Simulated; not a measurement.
CH5BSi2: several calculations on one system

## 1. Relaxation

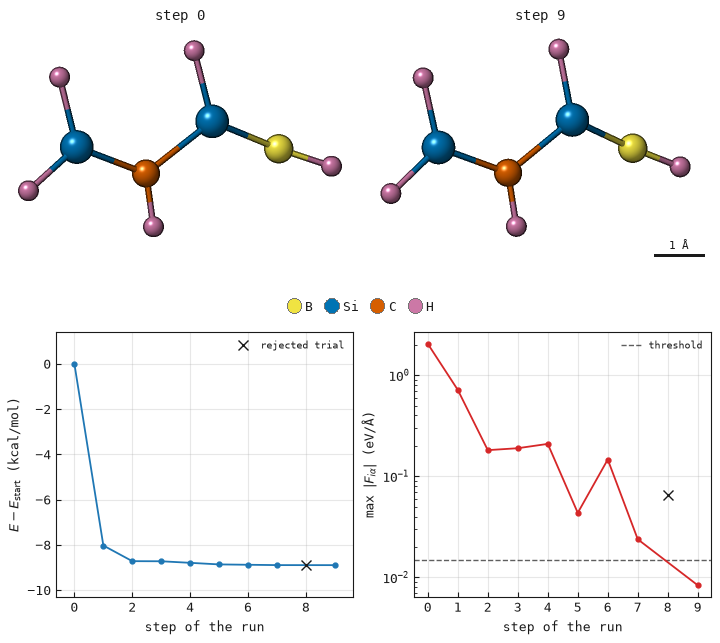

First and last geometry of a relaxation of CH₅BSi₂, with the history of the run. The picture is a ball-and-stick view, seen at a tilt.

The run was meant to prepare an end point of a later path (torsion) calculation, from a guessed geometry; whether the relaxed structure still is that end point isn't judged here.

All numbers below come from RKS PBE0/STO-3G. Settings: no spin polarisation; force threshold 0.015 eV/Å; at most 40 steps.

### Did the run converge, and what did it change?

It converged. The largest move after the best rigid fit is that of an H atom, 0.25 Å. By element the largest moves are H 0.25 Å, B 0.18 Å, Si 0.17 Å, C 0.09 Å. Some distances before and after: C–Si 1.764 → 1.683 Å, B–Si 1.823 → 1.756 Å, C–Si 1.861 → 1.811 Å, H–Si 1.478 → 1.444 Å. Bond angles that change, for instance: Si–B–H 157.8° → 167.8°, C–Si–H 107.4° → 115.6°, B–Si–H 124.1° → 117.5°. The energy falls by 8.89 kcal/mol in 8 accepted moves (9 points after the start). The largest force component goes from 2 to 0.0084 eV/Å. The line search rejected the trial step at point 8 of the run, counted from 0.

| step | E − E(0), kcal/mol | largest force component, eV/Å | note |
| --- | --- | --- | --- |
| 0 | 0.00 | 2.0438 |  |
| 1 | -8.02 | 0.7160 |  |
| 2 | -8.71 | 0.1815 |  |
| 3 | -8.72 | 0.1896 |  |
| 4 | -8.79 | 0.2092 |  |
| 5 | -8.86 | 0.0435 |  |
| 6 | -8.87 | 0.1466 |  |
| 7 | -8.89 | 0.0238 |  |
| 8 | -8.88 | 0.0646 | rejected |
| 9 | -8.89 | 0.0084 |  |

Limits of the set-up: STO-3G is a minimal basis, so the numbers are rough.

## 2. Relaxation

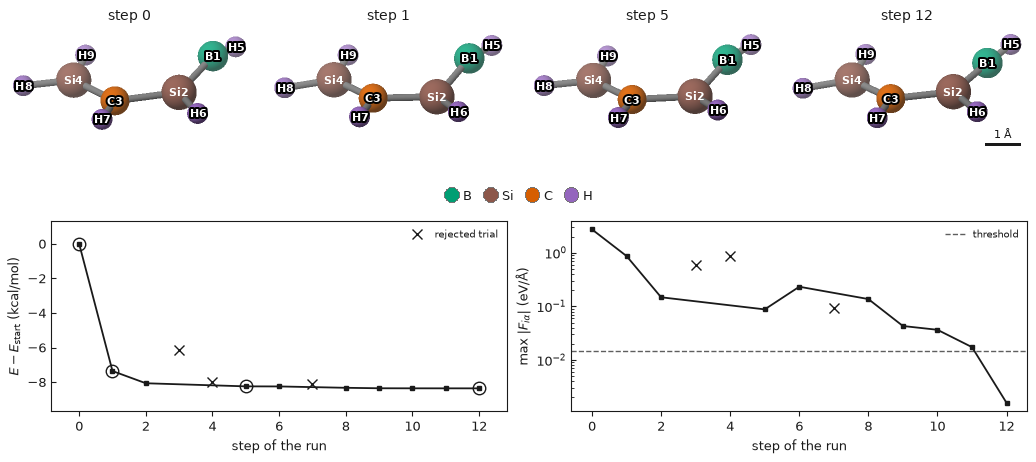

Frames of a relaxation of CH₅BSi₂, marked on the history of the run. Style: ball-and-stick. Shown from a free direction.

The run was meant to prepare an end point of a later path (torsion) calculation, from a guessed geometry; whether the relaxed structure still is that end point isn't judged here.

Computed with RKS PBE0/STO-3G. Set-up: no spin polarisation; force threshold 0.015 eV/Å; at most 40 steps.

Question: Describe the path.

Answer: The energy falls by 8.36 kcal/mol in 9 accepted moves (12 points after the start). The largest force component goes from 2.7 to 0.0016 eV/Å. The line search rejected the trial steps at points 3, 4, 7 of the run, counted from 0. B1 moves most after the best rigid fit: 0.22 Å. By element the largest moves are B 0.22 Å, H 0.13 Å, Si 0.08 Å, C 0.07 Å. Some distances before and after: C3–Si4 1.764 → 1.683 Å, B1–Si2 1.823 → 1.749 Å, Si2–C3 1.861 → 1.811 Å, Si2–H6 1.478 → 1.443 Å. Among the angles between lasting bonds that change: Si2–B1–H5 157.8° → 178.6°, C3–Si2–H6 107.4° → 115.8°, B1–Si2–H6 124.1° → 117.1°. From step 0 to 1: Si2 moves most (0.15 Å), energy −7.36 kcal/mol. From step 1 to 5: H8 moves most (0.07 Å), energy −0.89 kcal/mol. From step 5 to 12: Si2 moves most (0.15 Å), energy −0.12 kcal/mol.

| step | E − E(0), kcal/mol | largest force component, eV/Å | note |
| --- | --- | --- | --- |
| 0 | 0.00 | 2.7236 |  |
| 1 | -7.36 | 0.8678 |  |
| 2 | -8.06 | 0.1478 |  |
| 3 | -6.14 | 0.5965 | rejected |
| 4 | -7.99 | 0.8628 | rejected |
| 5 | -8.24 | 0.0879 |  |
| 6 | -8.25 | 0.2325 |  |
| 7 | -8.11 | 0.0944 | rejected |
| 8 | -8.33 | 0.1369 |  |
| 9 | -8.35 | 0.0431 |  |
| 10 | -8.36 | 0.0366 |  |
| 11 | -8.36 | 0.0174 |  |
| 12 | -8.36 | 0.0016 |  |

Limits of the set-up: STO-3G is a minimal basis, so the numbers are rough.

## 3. Path

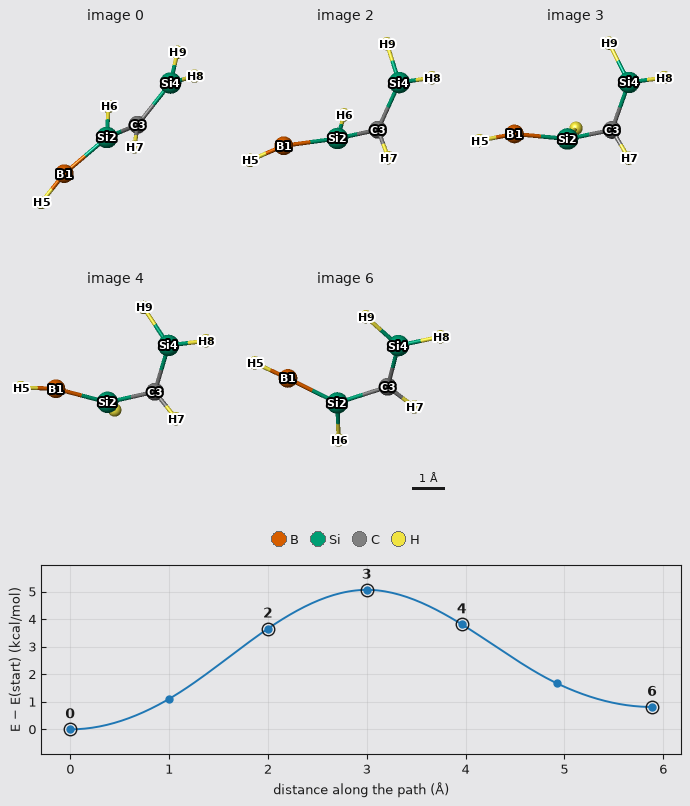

NEB run on CH5BSi2. Images are numbered from 0 (start) to 6 (end). A ball-and-stick model, seen from a free direction.

Method: RKS PBE0/STO-3G. Set-up: 5 movable images; climbing image; force threshold 0.03 eV/Å; iteration limit 60; starting path through a guess of the saddle point.

Question: Read off the barrier and say what moves.

Answer: The motion is a rotation about the Si2–C3 bond by about 175°, with a turn of about 70° about B1–Si2. No bond forms or breaks between the ends. Bond angles that change up to the highest image, for instance: Si2–B1–H5 167.8° → 164.5°. The highest point, image 3, lies 5.06 kcal/mol above the start and 4.25 kcal/mol above the end; the end is at +0.81 kcal/mol relative to the start. The band converged in 8 iterations. The largest component of the band force went from 14 to 0.024 eV/Å. The climbing image converged on the top of the path. Its vibrational analysis gives one imaginary mode (145i cm⁻¹), as a transition state must have.

Limits of the set-up: STO-3G is a minimal basis, so the numbers are rough.

The run took 24 s on 1 thread of AMD EPYC 9R45 96-Core Processor (Zen 5), with other jobs on the host, peak memory 0.12 GiB.
